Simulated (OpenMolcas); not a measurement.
MoSF5 (charge −2): excited-state calculation (part 1 of 4)

- system: MoSF5, charge −2, multiplicity 2
- method: MC-PDFT (tBLYP)/ANO-R1, sfX2C (OpenMolcas 26.06)

The geometry comes from this level: GFN2-xTB.

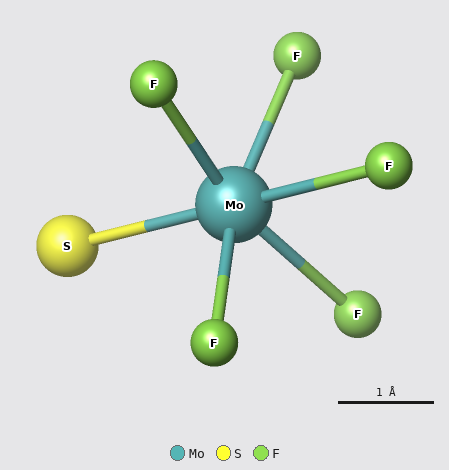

Figure 1. The input geometry (ball-and-stick view, seen at a tilt). Sticks mark near contacts. Bond lengths as drawn: F–Mo 2.00 to 2.02 Å and Mo–S 2.15 Å.

The input:
```
* F5MoS MC-PDFT

&GATEWAY
 COORD
 7
 angstrom
 Mo      -0.003220       0.000810       0.143480
 S       -0.011690      -0.013350       2.296380
 F        0.015710       0.009080      -1.871500
 F        1.977780       0.006100      -0.125550
 F       -1.975680      -0.005560      -0.159260
 F       -0.006560       1.979210      -0.134100
 F        0.003660      -1.976300      -0.149450
 BASIS
 ANO-R1
 GROUP
 NoSym
 RICD

&SEWARD

&RASSCF
 FILEORB
 $CurrDir/step2.RasOrb
 SPIN
 2
 NACTEL
 1 0 0
 INACTIVE
 52
 RAS2
 5
 CIROOT
 5 5 1
 ORBLISTING
 Nothing

&MCPDFT
 KSDFT
 T:BLYP
```

Launch command:
```bash
export MOLCAS_MEM=1860
pymolcas step6.input > step6.log
```

What the program printed:
```
--- Start Module: gateway ---

                                              &GATEWAY

                       available to each process: 1.9 GB of memory, 1 thread

++    Symmetry information:
      ---------------------

                    Character Table for C1

                             E
                    a        1  x, y, xy, Rz, z, xz, Ry, yz, Rx, I
--

++    Basis set information:
      ----------------------

      Basis set label: MO.ANO-R...6S4P3D1F.

      Electronic valence basis set:
      ------------------
      Associated Effective Charge  42.000000 au
      Associated Actual Charge     42.000000 au
      Nuclear Model: Finite nucleus - Gaussian distribution
        Gaussian exponent, Xi/bohr**(-2):  2.14585E+08

      Shell  nPrim  nBasis  Cartesian Spherical Contaminant
         s      23       6        X
         p      16       4        X
         d      12       3                 X
         f       6       1                 X

      Basis set label: S.ANO-R...4S3P1D.

      Electronic valence basis set:
      ------------------
      Associated Effective Charge  16.000000 au
      Associated Actual Charge     16.000000 au
      Nuclear Model: Finite nucleus - Gaussian distribution
        Gaussian exponent, Xi/bohr**(-2):  4.04080E+08

      Shell  nPrim  nBasis  Cartesian Spherical Contaminant
         s      17       4        X
         p      11       3        X
         d       7       1                 X

      Basis set label: F.ANO-R...3S2P1D.

      Electronic valence basis set:
      ------------------
      Associated Effective Charge   9.000000 au
      Associated Actual Charge      9.000000 au
      Nuclear Model: Finite nucleus - Gaussian distribution
        Gaussian exponent, Xi/bohr**(-2):  5.35469E+08

      Shell  nPrim  nBasis  Cartesian Spherical Contaminant
         s      13       3        X
         p       8       2        X
         d       4       1                 X
--

++    Molecular structure info:
      -------------------------

                    ************************************************
                    **** Cartesian Coordinates / bohr, angstrom ****
                    ************************************************

     Center  Label                x              y              z                     x              y              z
        1      MO1             -0.006085       0.001531       0.271138             -0.003220       0.000810       0.143480
        2      S2              -0.022091      -0.025228       4.339529             -0.011690      -0.013350       2.296380
        3      F3               0.029688       0.017159      -3.536622              0.015710       0.009080      -1.871500
        4      F4               3.737463       0.011527      -0.237255              1.977780       0.006100      -0.125550
        5      F5              -3.733494      -0.010507      -0.300958             -1.975680      -0.005560      -0.159260
        6      F6              -0.012397       3.740165      -0.253412             -0.006560       1.979210      -0.134100
        7      F7               0.006916      -3.734666      -0.282420              0.003660      -1.976300      -0.149450

                    ***************************************
                    *    InterNuclear Distances / bohr    *
                    ***************************************

               1 MO1           2 S2            3 F3            4 F4            5 F5            6 F6
    1 MO1      0.000000
    2 S2       4.068511        0.000000
    3 F3       3.807960        7.876436        0.000000
    4 F4       3.777924        5.923052        4.963210        0.000000
    5 F5       3.771076        5.942125        4.963046        7.471261        0.000000
    6 F6       3.775259        5.939140        4.964072        5.288142        5.283594        0.000000
    7 F7       3.777004        5.926481        4.966542        5.287057        5.278293        7.474912

               7 F7
    7 F7       0.000000

                    *******************************************
                    *    InterNuclear Distances / angstrom    *
                    *******************************************

               1 MO1           2 S2            3 F3            4 F4            5 F5            6 F6
    1 MO1      0.000000
    2 S2       2.152963        0.000000
    3 F3       2.015086        4.168030        0.000000
    4 F4       1.999191        3.134344        2.626418        0.000000
    5 F5       1.995568        3.144437        2.626331        3.953621        0.000000
    6 F6       1.997781        3.142858        2.626874        2.798364        2.795958        0.000000
    7 F7       1.998704        3.136159        2.628181        2.797790        2.793152        3.955553

               7 F7
    7 F7       0.000000
--

            Nuclear Potential Energy            928.56375125 au

--- Stop Module: gateway /rc=_RC_ALL_IS_WELL_ ---
--- Module gateway spent 5 seconds ---

--- Start Module: seward ---

                                              &SEWARD

                       available to each process: 1.9 GB of memory, 1 thread

               SEWARD will generate:
                  Multipole Moment integrals up to order  2
                  Kinetic Energy integrals
                  Nuclear Attraction integrals (finite nuclei - Gaussian type)
                  One-Electron Hamiltonian integrals
                  Velocity integrals
                  Relativistic X2C integrals
                  Orbital angular momentum around ( -0.0034  -0.0009   0.3455 )
                  Velocity quadrupole around ( -0.0034  -0.0009   0.3455 )
                  Atomic mean-field integrals
                  RI decomposed two-electron repulsion integrals stored Cholesky style
                   - acCD auxiliary basis
                   - CD Threshold:   1.00E-04

                   Integrals are discarded if absolute value <: 1.00E-14
                   Integral cutoff threshold is set to       <: 1.00E-16

            Nuclear Potential Energy            928.56375125 au

      Basis set specifications :
      Symmetry species         a
      Basis functions          128

--- Stop Module: seward /rc=_RC_ALL_IS_WELL_ ---
--- Module seward spent 9 seconds ---

--- Start Module: rasscf ---

                                              &RASSCF

                       available to each process: 1.9 GB of memory, 1 thread

      Header of the ONEINT file:
      --------------------------

      OrdInt status: non-squared

      Cartesian coordinates in angstrom:
      -----------------------------------------------------
      No.  Label        X            Y            Z
      -----------------------------------------------------
       1   MO1       -0.00322000   0.00081000   0.14348000
       2   S2        -0.01169000  -0.01335000   2.29638000
       3   F3         0.01571000   0.00908000  -1.87150000
       4   F4         1.97778000   0.00610000  -0.12555000
       5   F5        -1.97568000  -0.00556000  -0.15926000
       6   F6        -0.00656000   1.97921000  -0.13410000
       7   F7         0.00366000  -1.97630000  -0.14945000
      -----------------------------------------------------
      Nuclear repulsion energy =  928.56375125

++    Wave function specifications:
      -----------------------------

      Number of closed shell electrons         104
      Number of electrons in active shells       1
      Max number of holes in RAS1 space          0
      Max nr of electrons in RAS3 space          0
      Number of inactive orbitals               52
      Number of active orbitals                  5
      Number of secondary orbitals              71
      Spin quantum number                      0.5
      State symmetry                             1
--

++    Orbital specifications:
      -----------------------

      Symmetry species                           1
                                                 a
      Frozen orbitals                            0
      Inactive orbitals                         52
      Active orbitals                            5
      RAS1 orbitals                              0
      RAS2 orbitals                              5
      RAS3 orbitals                              0
      Secondary orbitals                        71
      Deleted orbitals                           0
      Number of basis functions                128
--

++    CI expansion specifications:
      ----------------------------

      Number of CSFs                             5
      Number of determinants                     5
      Number of root(s) required                 5
      Root chosen for geometry opt.              5
      CI roots used                              1     2     3     4     5
      weights                                0.200 0.200 0.200 0.200 0.200
      highest root included in the CI            5
      max. size of the explicit Hamiltonian      5
--

++    Optimization specifications:
      ----------------------------

      RASSCF algorithm: LK RI/DF
      Maximum number of macro iterations       200
      Maximum number of SX iterations          100
      Threshold for RASSCF energy            1.000E-08
      Threshold for max MO rotation          1.000E-01
      Threshold for max BLB element          1.000E-04
      Level shift parameter                  5.000E-01
      Make Quasi-Newton update
--

      The MO-coefficients are taken from the file:
      step2.RasOrb
      Title: RASSCF average (pseudo-natural) orbitals

      Total molecular charge   -2.00

      ************************************************************************************************************************
      *                                            Wave function control section                                             *
      ************************************************************************************************************************

                                         RASSCF iterations: Energy and convergence statistics
                                         ----------------------------------------------------

          iter iter root      energy       change     param      element    value   shift minimum  type update hh:mm:ss
 Nr of preliminary CI iterations:   1
      Total energies have been shifted. Add                -4000.00 au
        1   1    3    0  -942.69264433    0.00E+00  -1.24E-05   50  79 1  3.94E-06   0.63   0.00    SX    NO    0:00:01
        2   1    3    0  -942.69264433   -1.97E-10  -1.03E-05   50  56 1  1.88E-06   0.63   0.00    SX    NO    0:00:00
        3   1    3    0  -942.69264433   -8.09E-11   8.66E-06   50  56 1  1.52E-06   0.63   0.00    SX    NO    0:00:00
        4   1    3    0  -942.69264433    4.55E-12   7.26E-06   50  56 1  1.31E-06   0.63   0.00    SX    NO    0:00:00
      Convergence after  4 iterations
        5   1    3    0  -942.69264433   -4.00E-11   7.26E-06   50  56 1  1.09E-06   0.63   0.00    SX    NO    0:00:00

      ************************************************************************************************************************
                                                      Wave function printout:
                       occupation of active orbitals, and spin coupling of open shells (u,d: Spin up or down)
      ************************************************************************************************************************

      Note: transformation to natural orbitals
      has been made, which may change the order of the CSFs.

      printout of CI-coefficients larger than  0.05 for root  1
      energy=   -4942.759884
      conf/sym  11111     Coeff  Weight
             1  u0000   0.76369 0.58322
             4  000u0  -0.16846 0.02838
             5  0000u   0.62322 0.38840

      printout of CI-coefficients larger than  0.05 for root  2
      energy=   -4942.733291
      conf/sym  11111     Coeff  Weight
             2  0u000  -0.70946 0.50334
             3  00u00   0.70471 0.49661

      printout of CI-coefficients larger than  0.05 for root  3
      energy=   -4942.733234
      conf/sym  11111     Coeff  Weight
             2  0u000   0.70474 0.49666
             3  00u00   0.70944 0.50330

      printout of CI-coefficients larger than  0.05 for root  4
      energy=   -4942.631692
      conf/sym  11111     Coeff  Weight
             1  u0000  -0.61524 0.37852
             4  000u0   0.10248 0.01050
             5  0000u   0.78160 0.61089

      printout of CI-coefficients larger than  0.05 for root  5
      energy=   -4942.605120
      conf/sym  11111     Coeff  Weight
             1  u0000   0.19553 0.03823
             4  000u0   0.98037 0.96112

      Natural orbitals and occupation numbers for root  1
      sym 1:   1.000000  -0.000000  -0.000000   0.000000   0.000000

      Natural orbitals and occupation numbers for root  2
      sym 1:   0.000000   1.000000  -0.000000  -0.000000   0.000000

      Natural orbitals and occupation numbers for root  3
      sym 1:  -0.000000  -0.000000   1.000000  -0.000000   0.000000

      Natural orbitals and occupation numbers for root  4
      sym 1:   0.000000  -0.000000  -0.000000  -0.000000   1.000000

      Natural orbitals and occupation numbers for root  5
      sym 1:   0.000000  -0.000000   0.000000   1.000000   0.000000

      ************************************************************************************************************************
      *                                                    Final results                                                     *
      ************************************************************************************************************************

++    Final optimization conditions:
      ------------------------------

      Average CI energy                           -4942.69264433
      RASSCF energy for state  5                  -4942.60512046
      Super-CI energy                                -0.00000000
      RASSCF energy change                           -0.00000000
      Max change in MO coefficients              -7.365E-06
      Max non-diagonal density matrix element     7.261E-06
      Maximum BLB matrix element                  1.094E-06
      (orbital pair  50,  56 in symmetry   1)
      Norm of electronic gradient            1.121E-01
--

      Final state energy(ies):
      ------------------------

::    RASSCF root number  1 Total energy:  -4942.75988449
::    RASSCF root number  2 Total energy:  -4942.73329058
::    RASSCF root number  3 Total energy:  -4942.73323413
::    RASSCF root number  4 Total energy:  -4942.63169202
::    RASSCF root number  5 Total energy:  -4942.60512046
      Von Neumann Entropy (Root   1) =  0.50000

      Mulliken population analysis for root number:  1
      -----------------------------------------------

++    Molecular charges:
      ------------------

      Mulliken charges per centre
      ---------------------------

                MO1     S2      F3      F4      F5      F6      F7
      Total   40.7267 16.5382  9.5656  9.5430  9.5414  9.5423  9.5427

      N-E      1.2733 -0.5382 -0.5656 -0.5430 -0.5414 -0.5423 -0.5427

      Total electronic charge=  105.000000

      Total            charge=   -2.000000
--

      Expectation values of various properties for root number:  1
      -----------------------------------------------------------

++    Molecular properties:
      ---------------------

      Charge (e):
                      =   -2.0000
      Dipole Moment (debye):
      Origin of the operator (angstrom)=   -0.0018   -0.0005    0.1828
                   X= -5.2167E-02               Y=  7.7836E-03               Z=  2.1147E+00           Total=  2.1154E+00
      Center of Charge (angstrom)
                     X=    0.00497936               Y=   -0.00093196               Z=   -0.17443011
      Quadrupole Moment (debye*angstrom):
      Origin of the operator (angstrom)=   -0.0018   -0.0005    0.1828
                  XX= -8.4064E+01              XY= -8.3324E-03              XZ=  7.8871E-03              YY= -8.4098E+01
                  YZ=  3.9032E-02              ZZ= -8.8198E+01
      In traceless form (debye*angstrom)
                  XX=  2.0843E+00              XY= -1.2499E-02              XZ=  1.1831E-02              YY=  2.0327E+00
                  YZ=  5.8549E-02              ZZ= -4.1170E+00
--

      Mulliken spin population analysis for root number:  1
      ---------------------------------------------------

++    Molecular charges:
      ------------------

      Mulliken spin population per centre
      ---------------------------

                MO1     S2      F3      F4      F5      F6      F7
      Total    0.9145  0.0007  0.0000  0.0212  0.0213  0.0212  0.0211

      Total electronic spin=    1.000000
--

      LoProp population analysis for root number:  1
      -----------------------------------------------

++    LoProp analysis:
      ----------------

++    Static properties:
      ------------------
```

The OpenMolcas run behind this (7 atoms in its input) took 37 s of wall time on one thread of Arm Neoverse V1. The host was shared, so the time is rough.
